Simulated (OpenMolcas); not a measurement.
# NaBr (SMILES [Na][Br]), step by step

Wanted: the energy (HF/ANO-S-MB), then the energy (CASSCF(10,9)/ANO-S-VDZP), then a single-point energy (CASPT2(10,9)/ANO-S-VDZP) of NaBr. 

The calculation is run with OpenMolcas 26.06.

**1. The structure to begin with**

The species is NaBr (2 atoms), meant as a singlet with charge 0. SMILES: `[Na][Br]`. The coordinates come from a PBE0-D4/def2-TZVP relaxation.

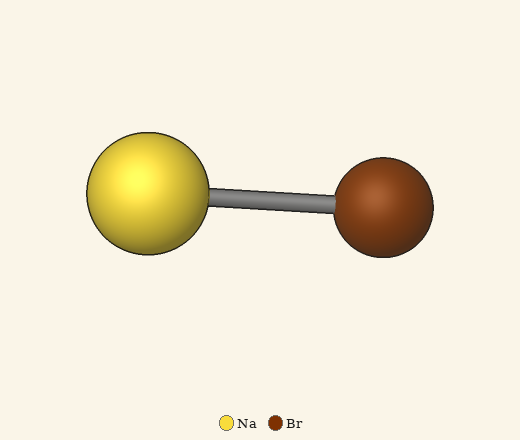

The structure, seen from a chosen angle (sodium yellow, bromine brown).

**2. A single-point energy at HF/ANO-S-MB (run 1)**

The input, step1.input:

```
&GATEWAY
Coord
2
angstrom
Na       1.067110      -0.379380       0.537360
Br      -1.067110       0.379380      -0.537360
Basis
ANO-S-MB
Group
NoSym
&SEWARD
&SCF
PrOrbitals
0
```

The run is started by

```
$ export MOLCAS_MEM=1860
$ pymolcas step1.input > step1.log
```

The log of the run (excerpt; [...] marks lines left out):

```text
--- Start Module: gateway ---
[...]
--- Stop Module: gateway /rc=_RC_ALL_IS_WELL_ ---
--- Start Module: seward ---
[...]
      Basis functions           27
--- Stop Module: seward /rc=_RC_ALL_IS_WELL_ ---
--- Start Module: scf ---
[...]
       Convergence after   8 Iterations
[...]
::    Total SCF energy                              -2734.3635450107
[...]
      Total spin, S                                     0.0000000000
[...]
      Total electronic charge=   46.000000
      Total            charge=   -0.000000
[...]
      Dipole Moment (debye):
      Origin of the operator (angstrom)=   -0.5856    0.2082   -0.2949
                   X=  8.2549E+00               Y= -2.9348E+00               Z=  4.1569E+00           Total=  9.6973E+00
      Quadrupole Moment (debye*angstrom):
[...]
--- Stop Module: scf /rc=_RC_ALL_IS_WELL_ ---
[...]
```

It took 2 s on 1 thread of Arm Neoverse V1, shared host; peak memory 0.37 GiB.

**3. A single-point energy at CASSCF(10,9)/ANO-S-VDZP (run 2)**

The input, step2.inp:

```
&GATEWAY
Coord
2
angstrom
Na       1.067110      -0.379380       0.537360
Br      -1.067110       0.379380      -0.537360
Basis=ANO-S-MB
Group=NoSym
&SEWARD
&RASSCF
FileOrb=$CurrDir/step1.ScfOrb
Spin=1
Nactel=10 0 0
Inactive=18
Ras2=9
OrbListing=Nothing
>>> COPY $Project.RunFile RUNFIL1
>>> COPY $Project.RasOrb INPORB
&GATEWAY
Coord
2
angstrom
Na       1.067110      -0.379380       0.537360
Br      -1.067110       0.379380      -0.537360
Basis=ANO-S-VDZP
Group=NoSym
&SEWARD
>>> COPY $Project.RunFile RUNFIL2
&EXPBAS
&RASSCF
FileOrb=$Project.ExpOrb
Spin=1
Nactel=10 0 0
Inactive=18
Ras2=9
OrbListing=Nothing
OrbAppear=Compact
```

The run is started by

```
$ export MOLCAS_MEM=1860
$ pymolcas step2.inp > step2.log
```

The log of the run (excerpt; [...] marks lines left out):

```text
--- Start Module: gateway ---
[...]
--- Stop Module: gateway /rc=_RC_ALL_IS_WELL_ ---
[...]
      Basis functions           27
[...]
      Number of active orbitals                  9
[...]
      Spin quantum number                      0.0
[...]
      Active orbitals                            9
[...]
      Number of CSFs                          5292
[...]
      Number of root(s) required                 1
[...]
      Convergence after  5 iterations
[...]
      printout of CI-coefficients larger than  0.05 for root  1
      energy=   -2734.371460
      conf/sym  111111111     Coeff  Weight
             1  222220000   0.99353 0.98710
           416  220220002  -0.05265 0.00277
      Natural orbitals and occupation numbers for root  1
      sym 1:   1.999986   1.999457   1.987373   1.993266   1.993267   0.000676   0.006444   0.006433   0.013098
      ************************************************************************************************************************
      *                                                    Final results                                                     *
[...]
::    RASSCF root number  1 Total energy:  -2734.37145968
[...]
      Basis functions           45
[...]
--- Start Module: expbas ---
[...]
--- Stop Module: expbas /rc=_RC_ALL_IS_WELL_ ---
--- Start Module: rasscf ---
[...]
      Convergence after 42 iterations
[...]
      Natural orbitals and occupation numbers for root  1
      sym 1:   1.999936   1.998205   1.973343   1.980927   1.980889   0.014735   0.017260   0.017265   0.017440
      ************************************************************************************************************************
      *                                                    Final results                                                     *
[...]
::    RASSCF root number  1 Total energy:  -2734.44870248
[...]
      Total electronic charge=   46.000000
      Total            charge=   -0.000000
[...]
      Dipole Moment (debye):
      Origin of the operator (angstrom)=   -0.5856    0.2082   -0.2949
                   X=  8.2376E+00               Y= -2.9286E+00               Z=  4.1482E+00           Total=  9.6769E+00
      Quadrupole Moment (debye*angstrom):
[...]
--- Stop Module: rasscf /rc=_RC_ALL_IS_WELL_ ---
[...]
```

Wall time 9 s (1 thread of Arm Neoverse V1, shared host); peak memory 0.38 GiB.

**4. A single-point energy at CASPT2(10,9)/ANO-S-VDZP (ipea shift 0.25 Eh, pt2 variant SS) (run 3)**

The input, step3.inp:

```
>>> EXPORT MOLCAS_PRINT=2

&GATEWAY
  Coord
  2
  angstrom
  Na       1.067110      -0.379380       0.537360
  Br      -1.067110       0.379380      -0.537360
  Basis = ANO-S-VDZP
  Group = NoSym

&SEWARD

&RASSCF
  FileOrb = $CurrDir/step2.RasOrb
  Spin = 1
  Nactel = 10 0 0
  Inactive = 18
  Ras2 = 9
  OrbListing = Nothing
  OrbAppear = Compact

&CASPT2
  Imaginary = 0.2
```

The run is started by

```
$ export MOLCAS_MEM=1860
$ pymolcas step3.inp > step3.log
```

The log of the run (excerpt; [...] marks lines left out):

```text
--- Start Module: gateway ---
[...]
--- Stop Module: gateway /rc=_RC_ALL_IS_WELL_ ---
[...]
      Basis functions           45
[...]
--- Start Module: rasscf ---
[...]
      Number of active orbitals                  9
[...]
      Spin quantum number                      0.0
[...]
      Active orbitals                            9
[...]
      Number of CSFs                          5292
[...]
      Number of root(s) required                 1
[...]
      Convergence after  5 iterations
[...]
      printout of CI-coefficients larger than  0.05 for root  1
      energy=   -2734.448702
      conf/sym  111111111     Coeff  Weight
             1  222220000  -0.98341 0.96709
            88  22u2u00dd  -0.06054 0.00366
           416  220220002   0.05133 0.00263
           694  22uu20d0d   0.06036 0.00364
      Natural orbitals and occupation numbers for root  1
      sym 1:   1.999936   1.998205   1.973345   1.980929   1.980891   0.014735   0.017259   0.017263   0.017439
      ************************************************************************************************************************
      *                                                    Final results                                                     *
[...]
::    RASSCF root number  1 Total energy:  -2734.44870248
[...]
      Total electronic charge=   46.000000
      Total            charge=   -0.000000
[...]
      Dipole Moment (debye):
      Origin of the operator (angstrom)=   -0.5856    0.2082   -0.2949
                   X=  8.2375E+00               Y= -2.9286E+00               Z=  4.1481E+00           Total=  9.6768E+00
      Quadrupole Moment (debye*angstrom):
[...]
--- Stop Module: rasscf /rc=_RC_ALL_IS_WELL_ ---
[...]
--- Start Module: caspt2 ---
[...]
      E2 (Variational):          -0.0688393912
      Total energy:           -2734.5175418699
[...]
      Reference weight:           0.96849
[...]
::    CASPT2 Root  1     Total energy:  -2734.51754187
[...]
--- Stop Module: caspt2 /rc=_RC_ALL_IS_WELL_ ---
[...]
```

Wall time 5.7 s (1 thread of Arm Neoverse V1, shared host); peak memory 0.38 GiB.

**5. What came out**

```
                                                      quantity           value
                              run 1, HF/ANO-S-MB: total energy  -2734.36355 Eh
                             run 1, HF/ANO-S-MB: dipole moment          9.70 D
                               run 1, HF/ANO-S-MB: HOMO energy        -8.40 eV
                               run 1, HF/ANO-S-MB: LUMO energy        -0.28 eV
                             run 1, HF/ANO-S-MB: HOMO–LUMO gap         8.12 eV
                  run 2, CASSCF(10,9)/ANO-S-VDZP: total energy  -2734.44870 Eh
run 2, CASSCF(10,9)/ANO-S-VDZP: dipole moment (CASSCF density)          9.68 D
                  run 3, CASPT2(10,9)/ANO-S-VDZP: total energy  -2734.51754 Eh
run 3, CASPT2(10,9)/ANO-S-VDZP: dipole moment (CASSCF density)          9.68 D
```
